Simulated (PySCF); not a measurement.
**C₄H₁₃NO₂Si₂: density, localisation and related maps**

Input file:

```
{"job": {"kind": "nmr", "xc": "PBE0", "basis": "pcSseg-1"}, "charge": 0, "multiplicity": 1}
C     -2.357542    -0.153788    -1.057168
C     -1.366519    -0.899843    -0.585456
O     -1.482630    -2.199354    -0.160364
C     -2.752857    -2.801347    -0.208981
Si     0.436771    -0.324819    -0.392180
O      1.187688    -1.382951     0.599260
Si     0.603725     1.731337     0.624066
N      2.015683     2.486981    -0.009393
C      3.327378     1.884190     0.012795
H     -2.149811     0.856835    -1.356308
H     -3.376485    -0.484751    -1.171549
H     -2.629342    -3.808791     0.185955
H     -3.473430    -2.252262     0.405848
H     -3.125558    -2.854517    -1.236853
H      1.023909    -0.488787    -1.739736
H      0.891222    -2.290609     0.623602
H      0.571439     1.665096     2.104596
H     -0.446135     2.692207     0.256498
H      2.075134     3.492578     0.047774
H      3.867666     2.089204     0.944056
H      3.221511     0.805770    -0.087274
H      3.927772     2.257007    -0.820632
```

Run with:

```sh
OMP_NUM_THREADS=1 python probes_run.py task.json out
```

Geometry: GFN2-xTB.

Method: PySCF 2.14.0, PBE0/pcSseg-1, SCF density, gas phase, non-relativistic.

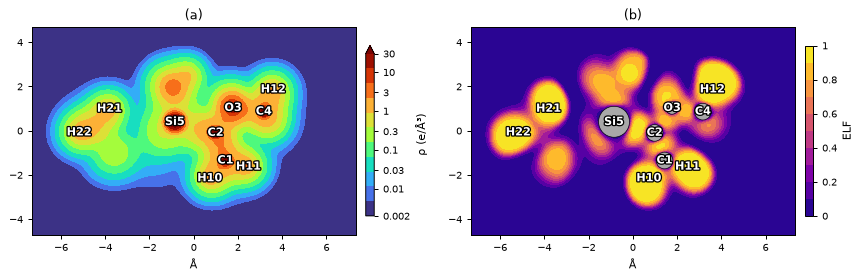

Figure 1. (a) electron density; (b) electron localisation function on the plane of atoms C2, O3 and C4. Grey discs cover the atomic cores in the ELF map.

What does the map show?

Answer.
- Atoms in the plane: C, O, Si and H.
- C–C (1.33 Å): ρ is about 2.3 e/Å³ halfway; the ELF peaks at about 0.90 between the atoms; a short, multiple covalent bond.
- C–O (1.37 Å): the density is about 2.2 e/Å³ at the midpoint, with its minimum of 1.9 e/Å³ about 0.5 Å from C; the ELF peaks at about 0.90 between the atoms, as expected for a shared but strongly polarised pair.
- C–Si (1.90 Å): ρ at the midpoint is about 0.94 e/Å³; the ELF peaks at about 1 between the atoms; a shared electron pair.
- The ELF also peaks beside N8, O3 and O6, away from the bonds: lone-pair regions.

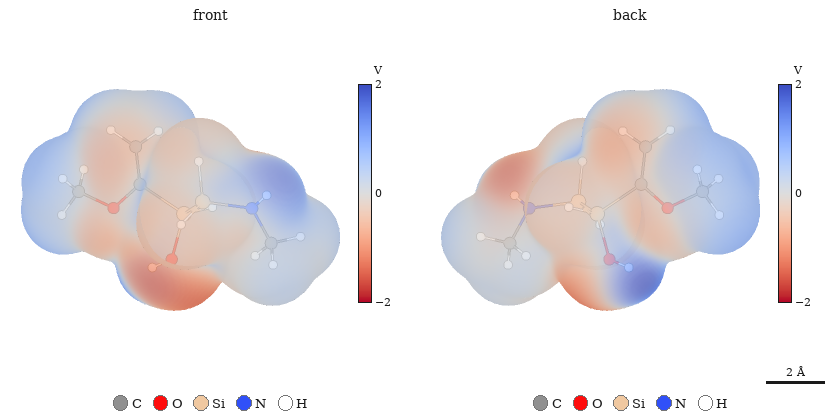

Figure 2. The molecular electrostatic potential painted on the density surface at 0.001 e/bohr³, seen from the front and from behind; red is negative and blue positive.

Where is the surface potential most negative and most positive?

Answer. The most negative region (about −1.3 V) lies over O6, the most positive (about +1.5 V) over H16. O6 is a likely acceptor of a hydrogen bond.

Run time: the PBE0/pcSseg-1 NMR shielding run behind this (22 atoms in its input) took 1.8 min on one thread of Arm Neoverse N1, with a peak memory of 1 GiB. The host was shared with other jobs.
